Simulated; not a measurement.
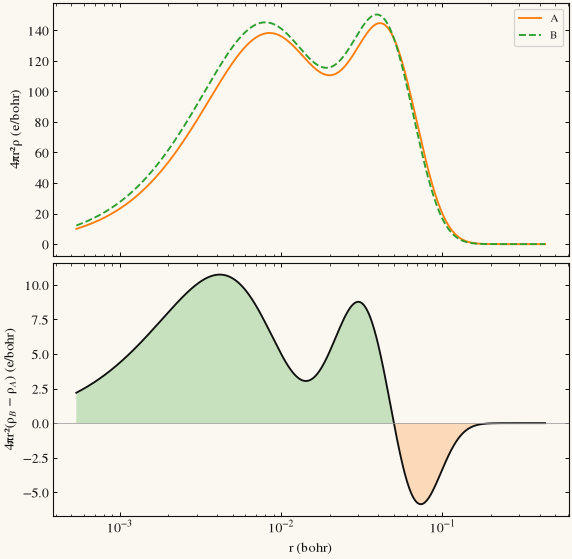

Two nuclei with the same 10 electrons, [Ne], were computed: Cm⁸⁶⁺; Np⁸³⁺. The calculation used the in-house radial solver at this level: Dirac Kohn-Sham, LDA (Slater exchange, Perdew-Wang correlation), spin-unpolarised, spherical densities, finite nucleus.

The plot shows both radial densities and the radial density of run B less that of run A; on the logarithmic r axis, areas aren't charges.

**Assign A and B and describe the change of the density.**

A is Np⁸³⁺; B is Cm⁸⁶⁺. B holds 0.30 electrons more than A where the difference is positive (most at r = 0.0042 bohr) and 0.30 electrons fewer where it is negative (most at r = 0.074 bohr), with no net change. The larger nuclear charge draws every shell in.

Time and hardware: two timed runs behind this needed 0.04 s of wall time each, on one thread (processor not recorded).
